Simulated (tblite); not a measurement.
# Run report: C$_{6}$H$_{13}$BO$_{2}$Si, geometry relaxation (part 1 of 4)

The run: geometry relaxation of C$_{6}$H$_{13}$BO$_{2}$Si, SMILES CCC[SiH2]C1=CO[BH2-][O+]=C1. Method and program: GFN2-xTB geometry optimisation, gas phase (tblite 0.8.0).

It belongs to a series of runs on one base structure; here: CH2 inserted into a C-C bond.

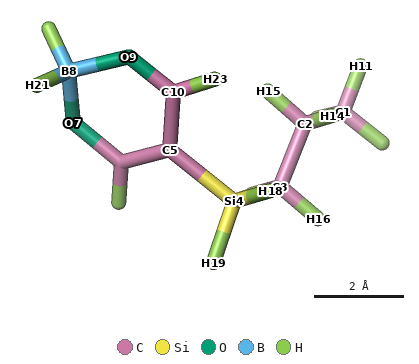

**Figure 1.** The input geometry (stick view, seen at a tilt; atoms are numbered from 1 in the order of the input). Bond lengths as drawn: B–H 1.19 Å, B–O 1.50 to 1.51 Å, C–C 1.34 to 1.52 Å, C–H 1.07 to 1.12 Å, C–O 1.28 to 1.40 Å, C–Si 1.86 to 1.87 Å and H–Si 1.46 to 1.47 Å.

Input
```
{"job": {"kind": "relax", "xc": "GFN2-xTB", "basis": "xTB"}, "charge": 0, "multiplicity": 1}
C     -3.137000    -1.319800     0.523900
C     -2.004500    -0.305500     0.513600
C     -1.688000     0.173300    -0.892000
Si    -0.310300     1.444200    -0.900100
C      1.233400     0.657100    -0.233600
C      1.994500    -0.100400    -1.033000
O      3.138300    -0.730700    -0.525400
B      3.702400    -0.378200     0.834100
O      2.637000     0.267600     1.676700
C      1.559800     0.760500     1.199100
H     -3.345200    -1.656500     1.562400
H     -4.073500    -0.853600     0.123600
H     -2.887000    -2.200800    -0.082500
H     -2.274900     0.552600     1.163400
H     -1.100800    -0.786800     0.957400
H     -2.601800     0.655200    -1.322100
H     -1.392300    -0.675200    -1.532300
H     -0.685600     2.572800    -0.044000
H     -0.079500     1.910700    -2.259200
H      1.742900    -0.248700    -2.064000
H      4.592500     0.391200     0.689500
H      4.100400    -1.361100     1.371700
H      0.874400     1.259100     1.876200
```

The first line tells a small driver script what to run in tblite; the rest is the geometry in Å.

Command:
```bash
OMP_NUM_THREADS=1 python <driver script> task.json out
```

The program's output
```
step      E/eV     max force
  0    -831.89538    5.553
  1    -832.44520    2.261
  2    -832.52041    0.901
  3    -832.55621    0.603
  4    -832.58392    0.337
  5    -832.59300    0.309
  6    -832.60809    0.230
  7    -832.61208    0.154
  8    -832.61488    0.132
  9    -832.61670    0.100
 10    -832.61829    0.084
 11    -832.61928    0.075
 12    -832.62001    0.076
 13    -832.62056    0.069
 14    -832.62109    0.056
 15    -832.62164    0.054
 16    -832.62222    0.050
 17    -832.62278    0.058
 18    -832.62323    0.052
 19    -832.62360    0.045
 20    -832.62388    0.036
 21    -832.62408    0.031
 22    -832.62423    0.026
 23    -832.62438    0.039
 24    -832.62458    0.045
 25    -832.62484    0.050
 26    -832.62514    0.055
 27    -832.62540    0.042
 28    -832.62563    0.044
 29    -832.62586    0.035
 30    -832.62613    0.052
 31    -832.62647    0.057
 32    -832.62690    0.071
 33    -832.62738    0.074
 34    -832.62780    0.042
 35    -832.62812    0.044
 36    -832.62840    0.050
 37    -832.62870    0.067
 38    -832.62897    0.052
 39    -832.62919    0.037
 40    -832.62937    0.041
 41    -832.62955    0.047
 42    -832.62972    0.049
 43    -832.62987    0.029
 44    -832.62999    0.032
 45    -832.63011    0.030
 46    -832.63021    0.033
 47    -832.63032    0.026
 48    -832.63043    0.021
 49    -832.63053    0.017
 50    -832.63060    0.018
 51    -832.63065    0.015
 52    -832.63068    0.013
 53    -832.63072    0.014
 54    -832.63077    0.022
 55    -832.63083    0.024
 56    -832.63090    0.016
 57    -832.63098    0.018
 58    -832.63107    0.017
 59    -832.63116    0.020
 60    -832.63125    0.018
 61    -832.63137    0.025
 62    -832.63152    0.032
 63    -832.63170    0.029
 64    -832.63186    0.022
 65    -832.63199    0.022
 66    -832.63211    0.023
 67    -832.63225    0.029
 68    -832.63241    0.025
 69    -832.63255    0.022
 70    -832.63264    0.023
 71    -832.63273    0.028
 72    -832.63282    0.023
 73    -832.63302    0.021
 74    -832.63309    0.021
 75    -832.63322    0.018
 76    -832.63330    0.017
 77    -832.63339    0.016
 78    -832.63346    0.019
 79    -832.63353    0.020
 80    -832.63361    0.019
 81    -832.63370    0.018
 82    -832.63380    0.022
 83    -832.63391    0.023
 84    -832.63401    0.021
 85    -832.63409    0.015
 86    -832.63415    0.014
 87    -832.63418    0.013
 88    -832.63421    0.012
 89    -832.63424    0.010
 90    -832.63426    0.011
 91    -832.63429    0.013
 92    -832.63433    0.012
 93    -832.63436    0.010
 94    -832.63438    0.009
```

Trajectory as extended XYZ (Å, eV, eV/Å), 36 of the 95 frames kept, from step=0 to step=94
```
23
Properties=species:S:1:pos:R:3:forces:R:3 step=0 energy=-831.89538
C    -3.1370   -1.3198    0.5239   -0.8570  -0.0260   0.2800
C    -2.0045   -0.3055    0.5136    0.3010  -0.2630   0.6230
C    -1.6880    0.1733   -0.8920   -0.6850   0.1470  -0.4620
Si   -0.3103    1.4442   -0.9001   -0.1270   0.6890  -0.0440
C     1.2334    0.6571   -0.2336   -0.7870   1.1800   2.5850
C     1.9945   -0.1004   -1.0330    4.5770  -2.2610   2.1840
O     3.1383   -0.7307   -0.5254   -3.3010   1.3230  -2.4040
B     3.7024   -0.3782    0.8341    0.1900  -0.2420  -0.3090
O     2.6370    0.2676    1.6767   -1.8640   1.0850   0.0340
C     1.5598    0.7605    1.1991    1.7390  -1.2650  -1.7380
H    -3.3452   -1.6565    1.5624    0.1060   0.1690  -0.6720
H    -4.0735   -0.8536    0.1236    0.7670  -0.4620   0.2800
H    -2.8870   -2.2008   -0.0825   -0.1180   0.3320   0.1800
H    -2.2749    0.5526    1.1634    0.1370  -0.3910  -0.3550
H    -1.1008   -0.7868    0.9574   -0.4680   0.3270  -0.2390
H    -2.6018    0.6552   -1.3221    0.5820  -0.5960   0.1800
H    -1.3923   -0.6752   -1.5323   -0.3800   0.2230   0.2230
H    -0.6856    2.5728   -0.0440    0.0400   0.0650   0.0430
H    -0.0795    1.9107   -2.2592    0.0750   0.0750  -0.1970
H     1.7429   -0.2487   -2.0640    0.2800  -0.3440  -0.2260
H     4.5925    0.3912    0.6895    0.0900   0.4520  -0.0040
H     4.1004   -1.3611    1.3717   -0.3250  -0.1480   0.0180
H     0.8744    1.2591    1.8762    0.0270  -0.0690   0.0220
23
Properties=species:S:1:pos:R:3:forces:R:3 step=3 energy=-832.55621
C    -3.1496   -1.3205    0.5305    0.0620   0.0140   0.0170
C    -2.0054   -0.3137    0.5214   -0.0420  -0.0470  -0.0560
C    -1.6991    0.1762   -0.8948    0.0630   0.0520   0.1140
Si   -0.3111    1.4620   -0.8987    0.0370   0.1030  -0.0050
C     1.2305    0.6712   -0.1913   -0.1940   0.2200   0.0120
C     2.0548   -0.1206   -0.9835    0.2480  -0.0890   0.0480
O     3.0945   -0.7148   -0.5775    0.0770   0.0750  -0.1530
B     3.7059   -0.3824    0.8286    0.0010   0.0360  -0.0470
O     2.6186    0.2798    1.6881   -0.3050   0.0950  -0.1380
C     1.5667    0.7515    1.1596    0.4560  -0.1550   0.1880
H    -3.3449   -1.6536    1.5462   -0.0610  -0.0450   0.0160
H    -4.0547   -0.8662    0.1304    0.0240  -0.0600   0.0070
H    -2.8926   -2.1886   -0.0756   -0.0580   0.0450   0.0210
H    -2.2702    0.5407    1.1530    0.0160  -0.0760  -0.0590
H    -1.1119   -0.7784    0.9514   -0.0550   0.0350  -0.0390
H    -2.5918    0.6359   -1.3201   -0.0640  -0.2040  -0.0470
H    -1.4080   -0.6687   -1.5256   -0.2150   0.0180   0.0480
H    -0.6856    2.5793   -0.0406   -0.0110   0.1730   0.0860
H    -0.0752    1.9139   -2.2678    0.0870   0.0380  -0.0820
H     1.7621   -0.2611   -2.0449    0.2820  -0.1450   0.5130
H     4.5912    0.4045    0.6836   -0.1100   0.1280  -0.1610
H     4.0842   -1.3675    1.3679   -0.2980  -0.1290  -0.1180
H     0.8868    1.2481    1.8631    0.0610  -0.0840  -0.1640
23
Properties=species:S:1:pos:R:3:forces:R:3 step=5 energy=-832.59300
C    -3.1476   -1.3203    0.5327   -0.0430  -0.0280   0.0050
C    -2.0086   -0.3171    0.5188    0.0710   0.0530   0.0340
C    -1.6971    0.1794   -0.8888   -0.0220   0.0410  -0.0660
Si   -0.3097    1.4714   -0.8984   -0.0500   0.0880  -0.0390
C     1.2284    0.6789   -0.1892    0.0970   0.0610  -0.0060
C     2.0603   -0.1158   -0.9711    0.2350  -0.0770   0.1110
O     3.1051   -0.7134   -0.5885    0.0850   0.1780   0.2380
B     3.7060   -0.3810    0.8250    0.0040  -0.0050  -0.0930
O     2.6144    0.2794    1.6880    0.2010  -0.1400  -0.0320
C     1.5758    0.7504    1.1586   -0.0020   0.0360  -0.0430
H    -3.3485   -1.6559    1.5448   -0.0340  -0.0420   0.0770
H    -4.0510   -0.8713    0.1317   -0.0850   0.0210  -0.0270
H    -2.8970   -2.1844   -0.0735    0.0080  -0.1000  -0.0570
H    -2.2687    0.5347    1.1484   -0.0450   0.0410   0.0450
H    -1.1161   -0.7755    0.9485    0.0460  -0.0440   0.0080
H    -2.5945    0.6209   -1.3225   -0.0770  -0.0720  -0.0090
H    -1.4231   -0.6667   -1.5217   -0.0580  -0.0390   0.0080
H    -0.6863    2.5907   -0.0352    0.0150   0.0980   0.0220
H    -0.0692    1.9168   -2.2741    0.0610   0.0150   0.0130
H     1.7819   -0.2726   -2.0129    0.0070  -0.1340  -0.0810
H     4.5839    0.4139    0.6727   -0.0940   0.0540  -0.0850
H     4.0632   -1.3760    1.3596   -0.2010  -0.0710  -0.1010
H     0.8936    1.2406    1.8506   -0.1180   0.0650   0.0790
23
Properties=species:S:1:pos:R:3:forces:R:3 step=8 energy=-832.61488
C    -3.1504   -1.3237    0.5337    0.0010  -0.0030  -0.0090
C    -2.0071   -0.3157    0.5203   -0.0380  -0.0180   0.0150
C    -1.6996    0.1837   -0.8908   -0.0370  -0.0230   0.0170
Si   -0.3110    1.4841   -0.8996    0.0350  -0.0560   0.0350
C     1.2391    0.6903   -0.1905    0.0260   0.0520  -0.0460
C     2.0778   -0.1149   -0.9599   -0.0260   0.0410  -0.0620
O     3.1252   -0.6975   -0.5713   -0.0140   0.0210  -0.0500
B     3.7085   -0.3809    0.8160    0.0190   0.0180   0.0350
O     2.6212    0.2701    1.6843   -0.0980   0.0550   0.0690
C     1.5834    0.7542    1.1592   -0.0150   0.0390   0.0020
H    -3.3538   -1.6609    1.5488    0.0030   0.0010  -0.0440
H    -4.0559   -0.8734    0.1308    0.0060  -0.0170   0.0160
H    -2.8997   -2.1902   -0.0759   -0.0120   0.0050   0.0250
H    -2.2723    0.5355    1.1512   -0.0070  -0.0120   0.0240
H    -1.1133   -0.7782    0.9476   -0.0110   0.0080  -0.0110
H    -2.6063    0.6056   -1.3247   -0.0500   0.0250   0.0150
H    -1.4367   -0.6699   -1.5187    0.0420  -0.0090   0.0000
H    -0.6843    2.6078   -0.0310    0.0340   0.0060  -0.0460
H    -0.0580    1.9210   -2.2767    0.0380   0.0210   0.0310
H     1.7966   -0.2962   -1.9995    0.0210  -0.0950  -0.0270
H     4.5721    0.4257    0.6574    0.0530   0.0070   0.0210
H     4.0299   -1.3901    1.3427   -0.0040  -0.0550  -0.0440
H     0.8897    1.2403    1.8501    0.0330  -0.0120   0.0340
23
Properties=species:S:1:pos:R:3:forces:R:3 step=11 energy=-832.61928
C    -3.1517   -1.3251    0.5329    0.0000   0.0030   0.0080
C    -2.0103   -0.3166    0.5224    0.0060   0.0050  -0.0170
C    -1.7048    0.1826   -0.8903    0.0140   0.0200   0.0190
Si   -0.3094    1.4810   -0.8972   -0.0440  -0.0050  -0.0300
C     1.2464    0.6990   -0.1949   -0.0210   0.0260  -0.0020
C     2.0806   -0.1111   -0.9648   -0.0030   0.0070   0.0020
O     3.1282   -0.6896   -0.5707    0.0170   0.0040  -0.0420
B     3.7105   -0.3789    0.8178   -0.0390   0.0250   0.0180
O     2.6146    0.2727    1.6906    0.0360  -0.0100  -0.0150
C     1.5824    0.7604    1.1583    0.0340  -0.0030  -0.0230
H    -3.3549   -1.6625    1.5459   -0.0120  -0.0190   0.0240
H    -4.0575   -0.8754    0.1320   -0.0120  -0.0060  -0.0060
H    -2.9012   -2.1921   -0.0744    0.0000  -0.0060  -0.0080
H    -2.2745    0.5346    1.1555   -0.0040  -0.0390  -0.0030
H    -1.1137   -0.7783    0.9464   -0.0340   0.0100  -0.0070
H    -2.6142    0.6052   -1.3227    0.0260  -0.0100   0.0220
H    -1.4345   -0.6712   -1.5176   -0.0090   0.0320   0.0240
H    -0.6792    2.6120   -0.0364    0.0250  -0.0070  -0.0330
H    -0.0506    1.9243   -2.2723    0.0210   0.0020   0.0340
H     1.8009   -0.3134   -2.0023   -0.0040  -0.0230   0.0230
H     4.5756    0.4283    0.6578    0.0160  -0.0340   0.0650
H     4.0218   -1.3991    1.3328    0.0090   0.0150  -0.0280
H     0.8908    1.2402    1.8549   -0.0220   0.0160  -0.0250
23
Properties=species:S:1:pos:R:3:forces:R:3 step=13 energy=-832.62056
C    -3.1522   -1.3256    0.5331   -0.0200  -0.0200   0.0040
C    -2.0115   -0.3169    0.5220   -0.0100  -0.0080   0.0070
C    -1.7057    0.1834   -0.8887    0.0020   0.0080   0.0000
Si   -0.3113    1.4795   -0.8980    0.0030   0.0200  -0.0040
C     1.2476    0.7034   -0.1968    0.0120  -0.0190   0.0110
C     2.0811   -0.1091   -0.9662    0.0100  -0.0120   0.0120
O     3.1300   -0.6865   -0.5741    0.0130   0.0370   0.0230
B     3.7088   -0.3766    0.8197    0.0010  -0.0110  -0.0150
O     2.6142    0.2733    1.6917    0.0300  -0.0140  -0.0530
C     1.5839    0.7627    1.1567   -0.0040   0.0120  -0.0040
H    -3.3560   -1.6642    1.5461   -0.0040  -0.0080   0.0120
H    -4.0586   -0.8767    0.1322   -0.0100  -0.0050  -0.0040
H    -2.9019   -2.1928   -0.0742    0.0010  -0.0040  -0.0080
H    -2.2756    0.5315    1.1568   -0.0160   0.0010   0.0140
H    -1.1161   -0.7777    0.9456    0.0090  -0.0170   0.0110
H    -2.6152    0.6044   -1.3205    0.0090   0.0040   0.0060
H    -1.4343   -0.6695   -1.5156   -0.0080   0.0100   0.0060
H    -0.6757    2.6130   -0.0405    0.0080   0.0090  -0.0120
H    -0.0466    1.9256   -2.2688    0.0150   0.0040  -0.0100
H     1.8021   -0.3208   -2.0013   -0.0370   0.0050   0.0010
H     4.5781    0.4268    0.6626    0.0020  -0.0290   0.0630
H     4.0198   -1.4011    1.3276   -0.0010   0.0260  -0.0140
H     0.8903    1.2408    1.8542   -0.0060   0.0100  -0.0460
23
Properties=species:S:1:pos:R:3:forces:R:3 step=16 energy=-832.62222
C    -3.1553   -1.3286    0.5338    0.0040  -0.0020  -0.0050
C    -2.0144   -0.3186    0.5234   -0.0050  -0.0100   0.0270
C    -1.7066    0.1853   -0.8857   -0.0090  -0.0090   0.0120
Si   -0.3118    1.4798   -0.8993    0.0420   0.0070   0.0120
C     1.2494    0.7064   -0.1990   -0.0120  -0.0280  -0.0220
C     2.0822   -0.1081   -0.9672   -0.0060  -0.0050  -0.0080
O     3.1350   -0.6776   -0.5761    0.0170   0.0140  -0.0140
B     3.7074   -0.3749    0.8197    0.0400  -0.0140  -0.0210
O     2.6161    0.2731    1.6867   -0.0410   0.0220   0.0190
C     1.5865    0.7664    1.1535   -0.0070  -0.0050  -0.0140
H    -3.3582   -1.6677    1.5477   -0.0020  -0.0010  -0.0200
H    -4.0615   -0.8796    0.1319   -0.0010  -0.0140   0.0080
H    -2.9028   -2.1944   -0.0750   -0.0080  -0.0030   0.0030
H    -2.2795    0.5276    1.1605   -0.0140   0.0080   0.0120
H    -1.1184   -0.7794    0.9460    0.0030  -0.0180   0.0140
H    -2.6159    0.6049   -1.3170   -0.0160   0.0230  -0.0090
H    -1.4349   -0.6664   -1.5126   -0.0010  -0.0160  -0.0140
H    -0.6703    2.6164   -0.0472   -0.0090   0.0350   0.0180
H    -0.0390    1.9280   -2.2664    0.0040   0.0000  -0.0410
H     1.7979   -0.3294   -1.9994   -0.0240   0.0170   0.0090
H     4.5829    0.4212    0.6786    0.0340   0.0230   0.0210
H     4.0174   -1.4013    1.3195   -0.0090  -0.0360   0.0250
H     0.8891    1.2437    1.8470    0.0210   0.0130  -0.0120
23
Properties=species:S:1:pos:R:3:forces:R:3 step=19 energy=-832.62360
C    -3.1576   -1.3317    0.5339    0.0110   0.0070  -0.0050
C    -2.0172   -0.3208    0.5274    0.0110   0.0130  -0.0160
C    -1.7082    0.1865   -0.8820    0.0080   0.0110  -0.0030
Si   -0.3091    1.4817   -0.8999   -0.0400   0.0090  -0.0190
C     1.2497    0.7052   -0.2029   -0.0160  -0.0090   0.0030
C     2.0831   -0.1083   -0.9690    0.0090  -0.0050  -0.0110
O     3.1424   -0.6676   -0.5799    0.0230  -0.0030  -0.0330
B     3.7112   -0.3752    0.8178    0.0100   0.0070   0.0300
O     2.6144    0.2749    1.6843    0.0110  -0.0060   0.0160
C     1.5874    0.7692    1.1485    0.0000  -0.0090   0.0030
H    -3.3607   -1.6715    1.5470   -0.0060  -0.0120  -0.0040
H    -4.0644   -0.8839    0.1325   -0.0010  -0.0040   0.0020
H    -2.9045   -2.1966   -0.0756   -0.0010  -0.0070  -0.0010
H    -2.2848    0.5247    1.1655    0.0040  -0.0140   0.0010
H    -1.1205   -0.7834    0.9486   -0.0210   0.0030   0.0110
H    -2.6175    0.6080   -1.3145    0.0160   0.0060   0.0130
H    -1.4362   -0.6650   -1.5111   -0.0130   0.0090   0.0090
H    -0.6664    2.6238   -0.0511    0.0020   0.0020   0.0000
H    -0.0319    1.9296   -2.2691   -0.0150  -0.0190   0.0000
H     1.7910   -0.3349   -1.9971    0.0080   0.0020  -0.0170
H     4.5915    0.4190    0.6959    0.0190   0.0130  -0.0100
H     4.0135   -1.4058    1.3154   -0.0200  -0.0250   0.0140
H     0.8901    1.2488    1.8390    0.0020   0.0300   0.0150
```

Time and hardware: the GFN2-xTB geometry optimisation behind this (23 atoms in its input) took 2.7 s (wall time) on one thread of Intel Xeon at 2.5 GHz, with a peak memory of 0.18 GiB. The host was shared, so the time is rough.
